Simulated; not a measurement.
# ScAlN₂: infrared lines

ScAlN₂ in the trigonal space group P3m1, a = 3.291 Å and c = 26.088 Å. The modes were computed with PBEsol by linear response (a plane-wave cutoff of 420 eV and 9 × 9 × 2 k-points), at the computed lattice constants. Each line is drawn with a width of 6 cm⁻¹, chosen for the plot; the lines are those of transverse modes, and the longitudinal ones of polar modes lie higher.

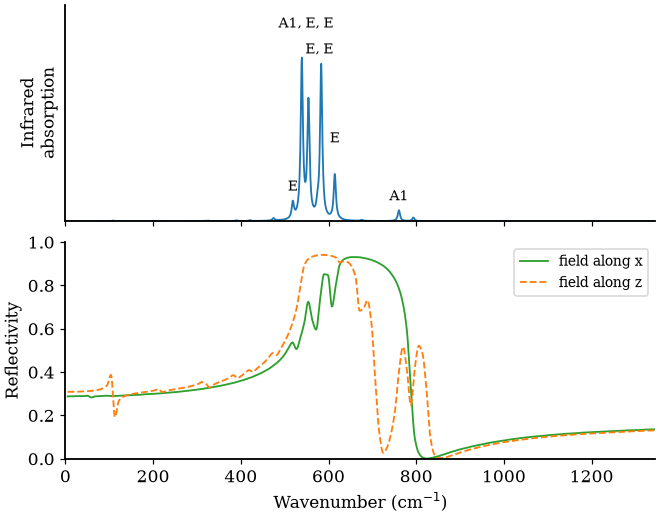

Of the 60 modes at the zone centre three are acoustic. The other 57 lie at 38 frequencies. In the infrared spectrum the A1 mode at 539.0 cm⁻¹ is the strongest. With the field along x more than 80 % of the light is reflected from about 585 to 600 cm⁻¹ and from about 615 to 755 cm⁻¹: reststrahlen bands. The reflectivity treats each mode as an oscillator whose damping is assumed to be 2 % of its frequency.

The structure was drawn up for calculations; no measured crystal of this kind stands behind it.

The run (DFPT phonons, PBEsol, ScAlN2, 20 atoms, k-mesh 9×9×2, cutoff 420 eV) took 19 min on 8 threads of Arm Neoverse V1, shared host.
